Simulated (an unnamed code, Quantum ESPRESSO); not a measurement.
# SrZrO3, cubic perovskite type, strained in the (001) plane: the gap on the mesh at a withheld member of a series

How the rows were computed: Quantum ESPRESSO 7.5, PBE, GBRV ultrasoft. The cubic cell is relaxed first; each member is held at its strain in the plane while the axis along [001] relaxes. pwcond (ikind = 0) gives the complex bands along [001] at three points across. Fixed occupations. The series steps biaxial strain in the plane.

```tsv
biaxial strain in the plane	gap on the mesh (eV)
-4 %	3.310
-3 %	3.319
-2 %	3.326
-1 %	3.331
1 %	3.252
2 %	3.178
3 %	3.108
4 %	3.044
```

**Question.** What is the gap on the mesh at 0 %?

By hand: The rows at -1 % and 1 % give a slope of (3.252 − (3.331))/(1 − (−1)) = −0.0395, so a straight line gives 3.292 eV. A parabola through these and the row at -2 % gives 3.306 eV.

**Check.** 3.333 eV. The line misses by −0.042 and the parabola by −0.027 eV. Neither catches the point well; the series is not smooth on this step.

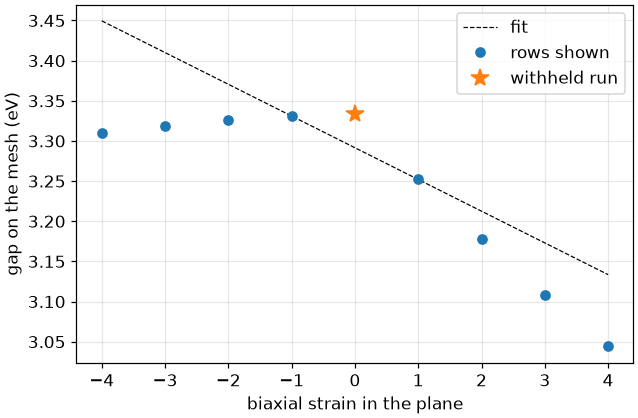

The rows shown, the fit and the withheld run.

**Limits.** Atoms keep their symmetric sites, so polar or tilted distortions are left out; semilocal gaps and decay constants are too small; no spin-orbit coupling; three points across.

Wall times in the study that this comes from, which may hold more runs than are used here (PBE, SrZrO3, 5 atoms), all on 4 MPI ranks of Arm Neoverse V1, shared host:

| program | run | k-mesh | cutoff | runs | wall time |
| --- | --- | --- | --- | --- | --- |
| Quantum ESPRESSO's pw.x | cell relaxation | 6×6×6 | 50 Ry | 9 | 23 to 86 s each |
| Quantum ESPRESSO's pw.x | SCF | 6×6×6 | 40 Ry | 9 | 5.6 to 15 s each |
| Quantum ESPRESSO's pwcond.x | complex bands | – | – | 9 | 2.3 to 2.9 min each |

Each time is that of one step. Some steps read the files of earlier runs, which need not all be listed here.

[Logs are printed without paths, hosts, clocks, repeated set-up lines and the standing remarks that a program may print on its own settings, such as how far it seeks lower states.]
